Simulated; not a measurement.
# Stack of 1T-SnSSe under 1T-MgBr2, upper layer turned by 180° in a perpendicular field, part 2 of 2

Wanted: the out-of-plane response of the stack of 1T-SnSSe under 1T-MgBr2, upper layer turned by 180°. A positive field points along +c.

Plane-wave DFT, PBE-D3(BJ), built-in PAW.

So far. Step 2 (Relaxing the slab): The lattice constant a goes from 3.833 to 3.775 Å.

**3. Atoms held, field 0, start network**

A sawtooth potential applies the field, turning back in the middle of the vacuum. With the dipole correction the typed value is the field outside the slab. The induced dipole is small, so the SCF threshold is tight.

The cell differs from the one that the last finished run ended in (c 46.224 → 27.228 Å).

input.yaml

```yaml
crystal:
  lattice:
    - [3.7749322143, 0.0, 0.0]
    - [-1.8874661072, 3.2691871952, 0.0]
    - [0.0, 0.0, 27.2280156721]
  atoms:
    - { symbol: Se, position: [0.6666666667, 0.3333333333, 0.3305418988] }
    - { symbol: Sn, position: [0.0, 0.0, 0.3896800788] }
    - { symbol: S, position: [0.3333333333, 0.6666666667, 0.4429509554] }
    - { symbol: Br, position: [0.6666666667, 0.3333333333, 0.5570266393] }
    - { symbol: Mg, position: [0.3333333333, 0.6666666667, 0.6131342782] }
    - { symbol: Br, position: [0.0, 0.0, 0.6694581012] }
kpoints:
  mp_grid: { grid: [12, 12, 1] }
  band_path:
    path: [[0, 0, 0], [0.5, 0, 0], [0.33333333, 0.33333333, 0], [0, 0, 0]]
    npoints: 16
hamiltonian:
  xc: pbe
  dispersion: d3bj
scf:
  occupations: { method: fermi_dirac, width: 0.02585 }
  convergence: { dr2_threshold: 1.0e-10 }
efield:
  axis: 3
  dipole_correction: true
  ramp_position: 0.97
  ramp_width: 0.06
  amplitude: 0
output:
  dos: { projected: true, e_range: [-6, 5] }
  write_potential: true
  write_density: true
  volumetric_format: npy
  elf: true
```

Command:

```bash
> dft run input.yaml --threads 2 --pin off --max-ram 3072MiB --backend cpu --events-out ev --progress --plain --runs-dir out
```

Numbers of over 12 decimals in the logs are rounded to 6 here.

The log of the run:

```text
[...]
Crystal: 6 atoms, lattice volume = 336.020 Å³
Basis set: ecut = 420 eV, 6607 PW (Γ)
Bands: 36, of which v1, the nominal top of the filled ones, is band 30 counted from 1 (29 counted from 0)
Symmetry: 6 space group operations
[...]
k-points: 19 of 144 (time reversal used)
[...]
SCF iter   1: F=—  HF=-19892.554055 eV  |F-HF|=—  |Δ(HF+E_count)|=         —  Δρ=1.33e-3  dr2=5.03e-2  ethr=1.77e-3  p=0.008 e·Å  D=4.51e-3 V/Å  ΔV_dip=-0.12 eV  dr2_dipole=3.18e-4  V_vac-E_F(+/−)=5.29/5.41 eV  ⟨swp⟩=12.8  Hψ=3841  notcnv=0  defer=5
efield: sawtooth ramp at fractional position 0.9700 (set: `efield.ramp_position`, or a place that a band, a saddle search or an elastic batch's reference lends), width 0.0600; the density the first Hamiltonian is built on has a dipole p = 0.008 e·Å; the dipole correction subtracts the counter field D = 4.51e-3 V/Å, which shifts the + side's vacuum level by -0.12 eV against the − side's; the planar-averaged density in the ramp window peaks in size at 9.6e-6 e/Å³
[...]
SCF iter   2: F=—  HF=-19892.555808 eV  |F-HF|=—  |Δ(HF+E_count)|=   1.75e-3  Δρ=1.41e-3  dr2=4.87e-2  ethr=8.38e-5  p=0.015 e·Å  D=7.97e-3 V/Å  ΔV_dip=-0.22 eV  dr2_dipole=1.10e-2  V_vac-E_F(+/−)=5.42/5.64 eV  ⟨swp⟩=3.6  Hψ=1253  notcnv=0  defer=32
[...]
SCF iter  10: F=-19892.549694 eV  HF=-19892.549694 eV  |F-HF|=5.46e-11  |Δ(HF+E_count)|=  8.55e-10  Δρ=9.97e-8  dr2=8.01e-11  ethr=1.00e-12  p=-0.013 e·Å  D=-7.10e-3 V/Å  ΔV_dip=0.19 eV  dr2_dipole=1.17e-11  V_vac-E_F(+/−)=5.76/5.57 eV  ⟨swp⟩=11.9  Hψ=2282  notcnv=0
SCF 1 converged in 10 iterations: F = -19892.549694 eV  dr2 = 8.01e-11
[...]
NSCF: frozen V_eff on 49 k-points
efield: sawtooth ramp at fractional position 0.9700 (kept from the solve that this one continues, or follows in the run), width 0.0600; the density the first Hamiltonian is built on has a dipole p = -0.013 e·Å; the dipole correction subtracts the counter field D = -7.10e-3 V/Å, which shifts the + side's vacuum level by +0.19 eV against the − side's; the planar-averaged density in the ramp window peaks in size at 6.6e-6 e/Å³
[...]
SCF converged after 10 iterations
Free energy (F): -19892.549694 eV
[...]
Internal energy: -19892.549694 eV  (E = F + TS)
E sigma→0 (E₀):  -19892.549694 eV
Fermi energy:    -0.415547 eV
Dipole field:    D = -0.007096 V/Å  (p = -0.013177 e·Å, saw-weighted, corrected)
Work function:   Φ+ = 5.7587 eV   Φ− = 5.5655 eV
Levels:          The Fermi level and band energies are counted from a zero that moves with the ramp; work functions are not
[...]
--- Band table (eV; the first three rows and the last of 19) ---
  k-point 0: bands = [... 26 lower, -1.8456, -1.7815, -0.9269, -0.9269, 0.8045, 2.3500, 3.1768, 3.8734, ... 2 higher]
  k-point 1: bands = [... 26 lower, -1.9262, -1.7412, -1.3552, -0.9353, 1.1263, 2.7724, 3.3912, 3.8055, ... 2 higher]
  k-point 2: bands = [... 26 lower, -2.1381, -2.0209, -1.6693, -0.9924, 1.3774, 3.1327, 3.9451, 4.2394, ... 2 higher]
  k-point 18: bands = [... 26 lower, -2.7580, -2.6931, -1.8721, -1.6764, 1.1055, 4.2817, 4.6680, 4.7622, ... 2 higher]
```

Elapsed: 61 s, on 2 threads of Intel Xeon at 2.50GHz (Skylake/Cascade Lake), shared host; peak memory 0.77 GiB.

Numbers from this step:

```
gap on the k-mesh                  : 1.002 eV
dipole along the normal            : -0.01318 e·Å
gap along the path                 : 1.002 eV
smallest direct gap along the path : 1.410 eV
step between the vacuum levels     : 0.1932 eV
ionisation energy, upper face      : 6.270 eV
electron affinity, upper face      : 5.268 eV
ionisation energy, lower face      : 6.077 eV
gap, the smaller of path and mesh  : 1.002 eV
```

Running mean over a fixed 2.7 Å (it still follows the layers) of the planar mean; the ramp of the sawtooth is left out. Electron's electrostatic potential energy less the Fermi level against z:

```
z (Å)  electron's electrostatic potential energy less the Fermi level (eV)
    4                                                                 5.57
    6                                                                 5.53
    8                                                                 1.96
   10                                                                -3.08
   12                                                                -2.02
   14                                                                0.618
   16                                                                -5.63
   18                                                                -4.15
   20                                                                 4.39
   22                                                                 5.76
   24                                                                 5.76
```

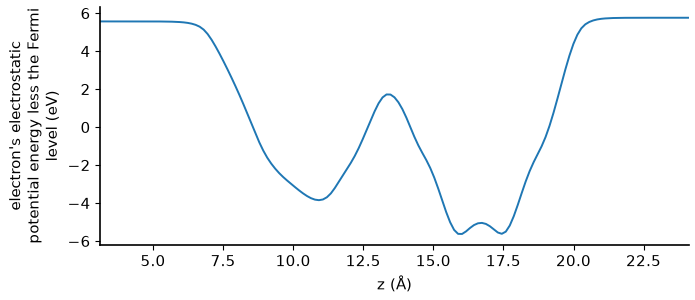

Electron's electrostatic potential energy less the Fermi level against z.

The density of states has structure finer than the step of the table below, so its rows give means over 0.5 eV, whole bins alone (the curve runs from -6 to 2.49 eV). Peaks (eV: height): -4.43: 12.2, -2.77: 7.59, -2.42: 8.48, -2.17: 13.1, -1.26: 12.6, 1.50: 8.19, 1.80: 7.55.

The density of states by energy, zero at the Fermi level of the run, which the smearing sets inside the gap; means over each step:

```csv
energy (eV),density of states (states/eV a cell)
-5.5,0
-5.0,1.34
-4.5,5.43
-4.0,3.37
-3.5,3.42
-3.0,6.37
-2.5,6.29
-2.0,7.86
-1.5,4.34
-1.0,4.22
-0.5,0.692
0.0,0
0.5,0.286
1.0,0.979
1.5,2.49
2.0,0.569
```

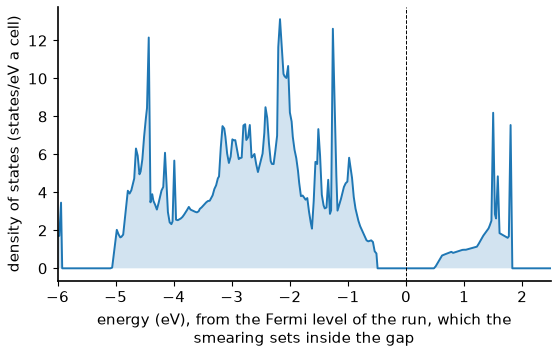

Density of states, plotted against energy.

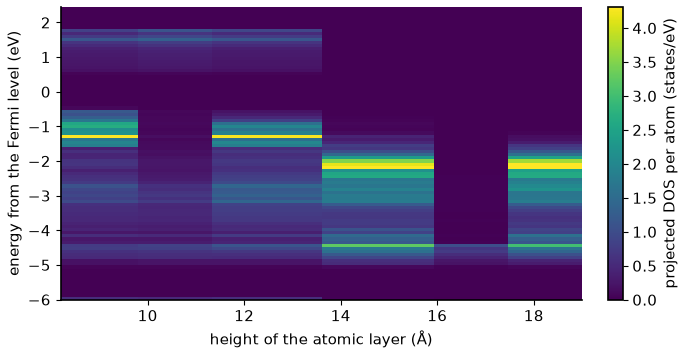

Projected DOS per atom over height of the atomic layer and energy from the Fermi level. Layers: Se Sn S Br Mg Br from below.

Electronic bands along the path, in eV, zero at the Fermi level of the run, which the smearing sets inside the gap:

| point | band 27 | band 28 | band 29 | band 30 | band 31 | band 32 | band 33 | band 34 |
| --- | --- | --- | --- | --- | --- | --- | --- | --- |
| Γ | -1.43 | -1.37 | -0.51 | -0.51 | 1.22 | 2.77 | 3.59 | 4.29 |
| M | -2.19 | -1.98 | -1.25 | -0.92 | 0.49 | 3.68 | 3.99 | 5.06 |
| K | -2.34 | -2.28 | -1.46 | -1.26 | 1.52 | 4.70 | 5.08 | 5.18 |
| Γ | -1.43 | -1.37 | -0.51 | -0.51 | 1.22 | 2.77 | 3.59 | 4.29 |

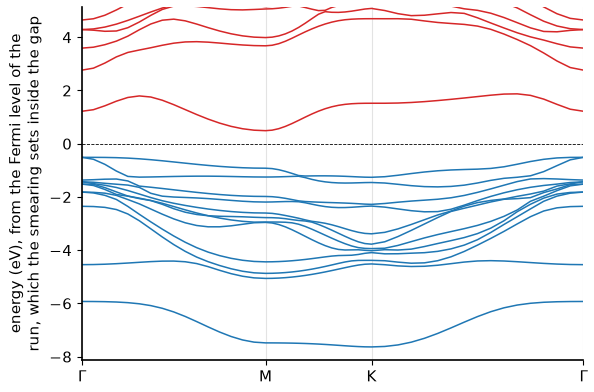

Electronic bands along the path; lines of filled and empty bands in two colours.

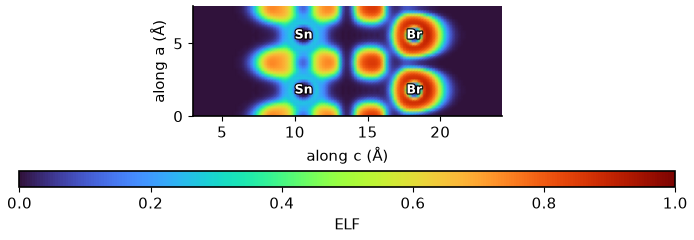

ELF in the ca plane at fractional y = 0.000, with atoms of Sn and Br within 0.2 Å of it. It is the smooth field of the valence electrons, not physical close to the nuclei. The map starts off the cell's origin, so that atoms lie inside it. The far vacuum is left out of the map.

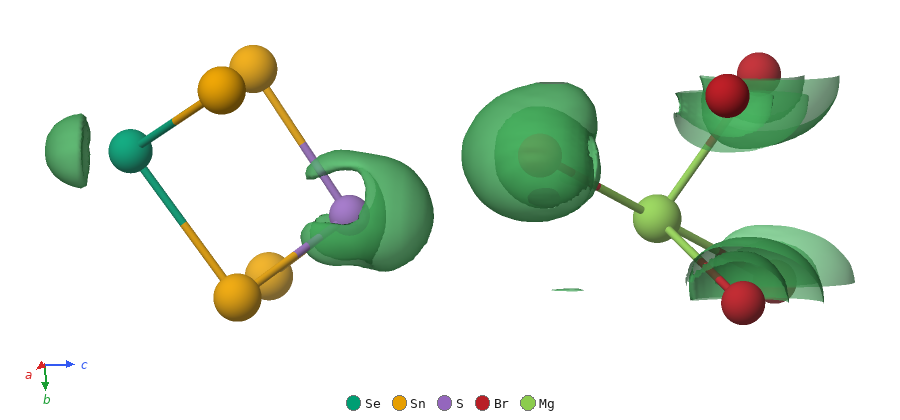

Surface of ELF = 0.85. Bonds to atoms that aren't drawn are left out.

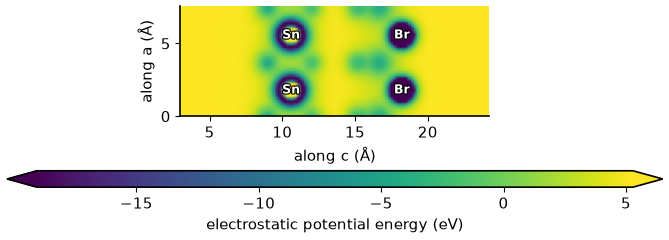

Electrostatic potential energy in the ca plane at fractional y = 0.000, with atoms of Sn and Br within 0.2 Å of it. With pseudopotentials it is smooth inside the atoms' cores, unlike the true potential. The map starts off the cell's origin, so that atoms lie inside it. The far vacuum is left out of the map.

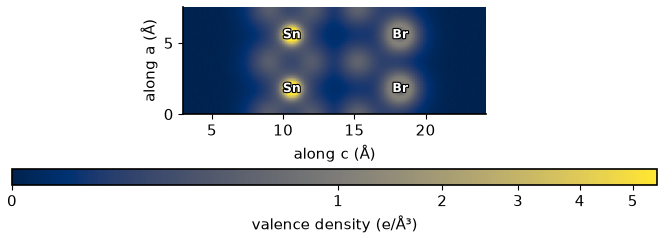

Valence density in the ca plane at fractional y = 0.000, with atoms of Sn and Br within 0.2 Å of it. It is the smooth field of the valence electrons, not physical close to the nuclei. The map starts off the cell's origin, so that atoms lie inside it. The colour scale is stretched toward low values. The far vacuum is left out of the map.

The gap is 1.00 eV, with the valence edge 6.27 eV and the conduction edge 5.27 eV under the upper vacuum level.

**4. Single point, field 0.1 V/Å**

Changes to input.yaml since step 3:

```diff
@@ -26,7 +26,6 @@
   dipole_correction: true
-  ramp_position: 0.97
-  ramp_width: 0.06
-  amplitude: 0
+  ramp_position: 0.9596
+  ramp_width: 0.0808
+  amplitude: 0.1
 output:
-  dos: { projected: true, e_range: [-6, 5] }
   write_potential: true
@@ -34,2 +33 @@
   volumetric_format: npy
-  elf: true
```

The log of the run:

```text
[...]
Crystal: 6 atoms, lattice volume = 336.020 Å³
Basis set: ecut = 420 eV, 6607 PW (Γ)
Bands: 36, of which v1, the nominal top of the filled ones, is band 30 counted from 1 (29 counted from 0)
Symmetry: 6 space group operations
[...]
k-points: 19 of 144 (time reversal used)
[...]
k-point 0: bands = [... 26 lower, -1.8355, -1.8350, -1.0192, -1.0192, 0.7197, 2.2619, 3.2571, 3.7888, ... 2 higher]
  k-point 1: bands = [... 26 lower, -1.8666, -1.7880, -1.4440, -1.0264, 1.0410, 2.6846, 3.4428, 3.7413, ... 2 higher]
  k-point 2: bands = [... 26 lower, -2.2202, -1.9534, -1.7249, -1.0818, 1.2920, 3.0446, 3.9727, 4.1819, ... 2 higher]
  k-point 18: bands = [... 26 lower, -2.7161, -2.6103, -1.9511, -1.7617, 1.0197, 4.2668, 4.5885, 4.7523, ... 2 higher]
[key lines of the parts left out:]
SCF converged after 13 iterations
Free energy (F): -19892.551609 eV
Fermi energy:    -0.503361 eV
Dipole field:    D = 0.027740 V/Å  (p = 0.051513 e·Å, saw-weighted, corrected)
```

It took 68 s on 2 threads; peak memory 0.69 GiB.

The dipole is 0.0515 e·Å, 0.0647 e·Å from its value without field, and the gap 1.010 eV.

**5. Atoms held, field -0.1 V/Å**

Changes to input.yaml since step 4:

```diff
@@ -28,3 +28,3 @@
   ramp_width: 0.0808
-  amplitude: 0.1
+  amplitude: -0.1
 output:
```

The log of the run:

```text
[...]
Crystal: 6 atoms, lattice volume = 336.020 Å³
Basis set: ecut = 420 eV, 6607 PW (Γ)
Bands: 36, of which v1, the nominal top of the filled ones, is band 30 counted from 1 (29 counted from 0)
Symmetry: 6 space group operations
[...]
k-points: 19 of 144 (time reversal used)
[...]
k-point 0: bands = [... 26 lower, -1.7788, -1.7219, -0.8347, -0.8347, 0.8887, 2.4378, 3.0902, 3.9577, ... 2 higher]
  k-point 1: bands = [... 26 lower, -1.9158, -1.6852, -1.2658, -0.8443, 1.2111, 2.8596, 3.3168, 3.8804, ... 2 higher]
  k-point 2: bands = [... 26 lower, -2.0821, -2.0530, -1.6075, -0.9030, 1.4625, 3.2176, 3.8769, 4.3182, ... 2 higher]
  k-point 18: bands = [... 26 lower, -2.8013, -2.7763, -1.7929, -1.5899, 1.1910, 4.2704, 4.7450, 4.7959, ... 2 higher]
[key lines of the parts left out:]
SCF converged after 12 iterations
Free energy (F): -19892.554243 eV
Fermi energy:    -0.327847 eV
Dipole field:    D = -0.041884 V/Å  (p = -0.077778 e·Å, saw-weighted, corrected)
```

It took 66 s on 2 threads; peak memory 0.69 GiB; 1.9 min of CPU time.

The dipole is -0.0778 e·Å, -0.0646 e·Å from its value without field, and the gap 0.994 eV.

**6. Response, atoms held**

This step: plane-wave DFT, PBE-D3(BJ), built-in PAW; response to a field along the normal, atoms held.

The dipoles give the slope, and the difference of two potentials shows where the field is screened.

Numbers from this step:

| Item | Value |
| --- | --- |
| equivalent conductor thickness p/(ε₀AE) | 9.479 Å |
| distance between the outer atoms | 9.228 Å |

Dipole of the cell against applied field:

```
applied field (V/Å)  dipole of the cell (e·Å)
            -0.1000                   -0.0778
             0.0000                   -0.0132
             0.1000                    0.0515
```

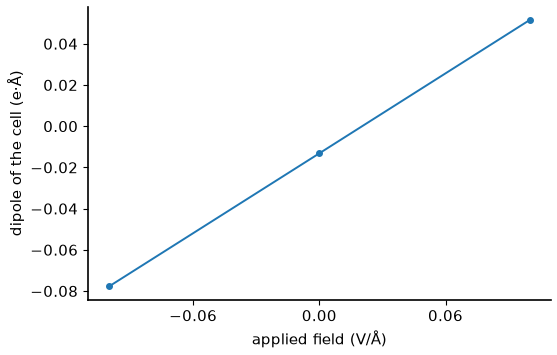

Dipole of the cell, plotted against applied field.

Local field over the applied field, running mean. From the potentials at -0.1 and 0.1 V/Å; running mean over 2.8 Å. Table of local field over applied field by z:

| z (Å) | local field over applied field |
| --- | --- |
| 5 | 0.995 |
| 6 | 0.959 |
| 7 | 0.784 |
| 8 | 0.468 |
| 9 | 0.175 |
| 10 | 0.0611 |
| 11 | 0.0692 |
| 12 | 0.190 |
| 13 | 0.349 |
| 14 | 0.370 |
| 15 | 0.268 |
| 16 | 0.222 |
| 17 | 0.216 |
| 18 | 0.252 |
| 19 | 0.445 |
| 20 | 0.753 |
| 21 | 0.953 |
| 22 | 0.995 |
| 23 | 1.000 |

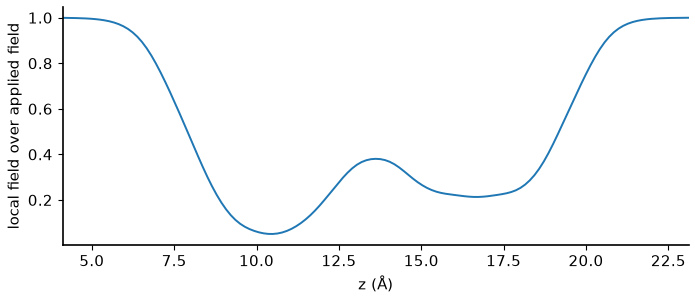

Local field over applied field, plotted against z.

The induced electron density oscillates, so the rows of the table below give means over windows of 3.12 Å about each position, cut where the curve ends. Its maxima inside the range that stand out by 2 % of the span (Å: e/Å³ per V/Å): 7.9: 0.00353, 11.2: 8.3e-4, 14.3: 0.00284, 17.3: 0.00234. Its minima: 10.1: -0.00110, 12.9: -0.00277, 16.2: -0.00233, 19.1: -0.00369.

Electrons, planar mean, per unit field. Table of induced electron density by z; means over each step:

```
z (Å)  induced electron density (e/Å³ per V/Å)
 5.67                                   2.9e-4
 8.79                                  0.00131
11.91                                  -8.8e-4
15.03                                   3.8e-4
18.15                                  -7.1e-4
21.27                                  -3.9e-4
```

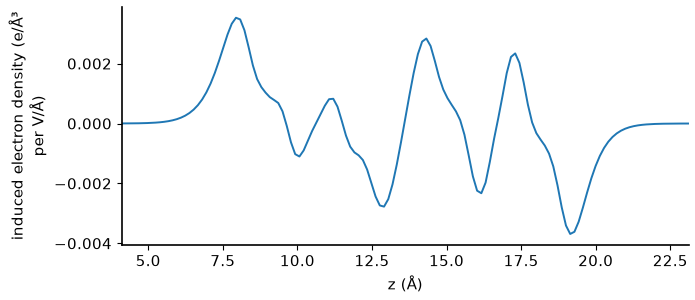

Induced electron density, plotted against z.

The smaller of the gaps on the path and on the k-mesh, counted as 0 under 0.03 eV. Table of gap by applied field:

```
applied field (V/Å)  gap (eV)
            -0.1000     0.994
             0.0000      1.00
             0.1000      1.01
```

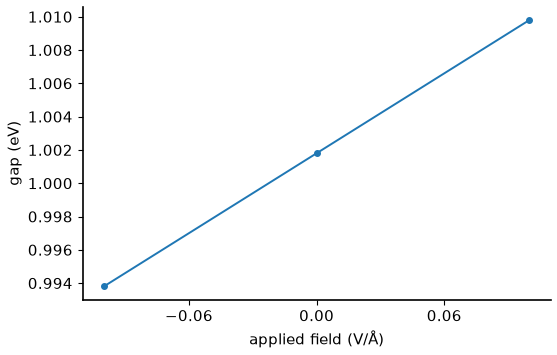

Gap against applied field.

By hand: between -0.1 and 0.1 V/Å the dipole changes by 0.1293 e·Å, a slope of 0.6465 e·Å²/V. A perfect conductor of thickness t has p = ε₀AEt, so t = 180.95 × 0.6465 / 12.341 = 9.48 Å (e/ε₀ = 180.95 V·Å, A in Å²).

The induced dipole is that of a conductor 9.48 Å thick.

**7. Results**

```json
{"gap without field": "1.00 eV", "ionisation energy, upper face": "6.27 eV", "electron affinity, upper face": "5.27 eV", "step between the vacuum levels": "0.193 eV", "equivalent conductor thickness, atoms held": "9.48 Å"}
```

**Reading.** The induced dipole equals that of a perfect conductor 9.48 Å thick, while the outer atoms lie 9.23 Å apart; an out-of-plane ε follows only once a thickness t is chosen, by 1 − 1/ε = 9.48 Å / t. The two faces differ: the vacuum level above lies 0.19 eV higher than the one below. The gap stays within 0.01 eV of 1.00 eV over the fields run, up to 0.1 V/Å in size. Semilocal functionals give gaps that are too small, and excitons are not included. Spin-orbit coupling is left out, which matters for the bands of elements this heavy.

[Logs are printed without paths, hosts, clocks, repeated set-up lines and the standing remarks that a program may print on its own settings, such as how far it seeks lower states.]

[Hosts, paths, dates, database ids (printed as entryN), source tags and the programs' standing remarks are cut or masked in the printed files.]

[Maps of the electrostatic potential energy from the program leave out the sawtooth potential of an applied field or a dipole correction, so their vacuum need not be flat; planar profiles and work functions include it.]
